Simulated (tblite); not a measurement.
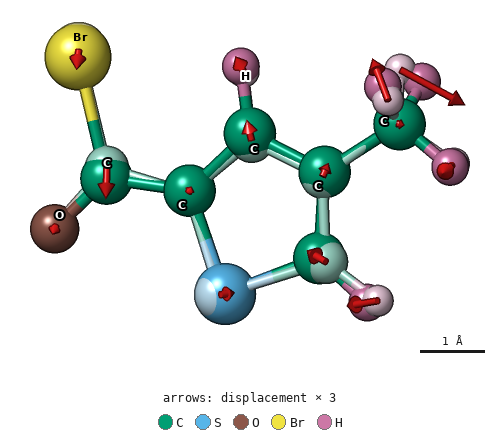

A relaxation of C6H5BrOS. The starting structure is drawn faded, the final one solid; red arrows show the displacements, magnified 3 times. The two geometries are superimposed by the best rigid fit.

Style: ball-and-stick. Shown at a tilt.

The calculation used GFN2-xTB geometry optimisation, gas phase in tblite. 

Q: Atoms of which element are displaced furthest, and by how much?

A: Hydrogen: up to 0.40 Å, against 0.17 Å for carbon.

Q: What happened in the run?

A: The energy falls by 91.2 kJ/mol in 84 geometry steps. The largest move after the best rigid fit is that of an H atom, 0.40 Å. Largest moves by element: H 0.40 Å, C 0.17 Å, Br 0.12 Å, S 0.10 Å, O 0.07 Å. Near-neighbour distances that change, for instance: C–S 1.876 → 1.707 Å, C–O 1.261 → 1.186 Å, Br–C 1.934 → 1.992 Å, C–C 1.355 → 1.406 Å. Among the angles between lasting bonds that change: C–C–O 117.7° → 130.0°, C–C–S 103.5° → 113.7°, S–C–H 129.3° → 119.3°. Among other motions, torsion angles change about C–C by about 20°.
